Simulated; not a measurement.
# 1T-HgF₂ bilayer: how its atoms lie

1T-HgF₂ bilayer; a = 3.616 Å in the plane. This is the relaxed structure, by PBEsol with D3(BJ) dispersion.

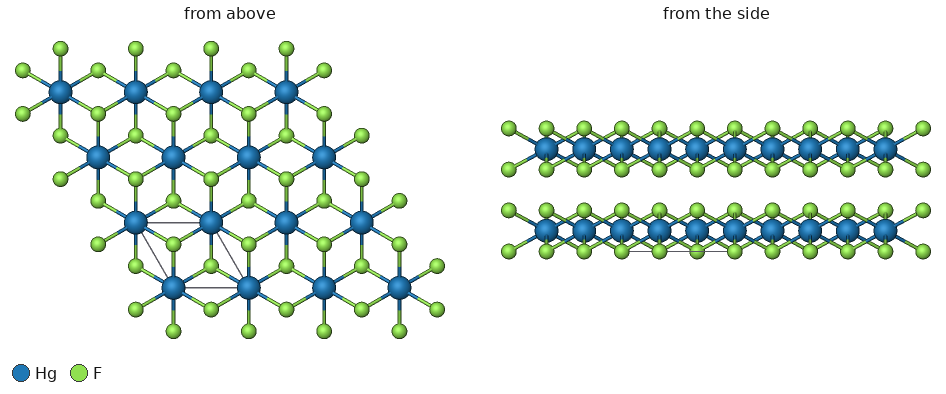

Two layers lie on one another. The gap between them, from the highest nuclei of one to the lowest of the next, measures 1.96 Å, and no bonds cross it. The closest atoms on its two sides are 2.86 Å apart. Around each Hg lie six F, 2.31 Å away.

The run (cell relaxation, PBEsol-D3(BJ), HgF2, 6 atoms, k-mesh 12×12×1, cutoff 420 eV) took 2.1 min on 4 threads of Intel Xeon Platinum 8488C (Sapphire Rapids), shared host.
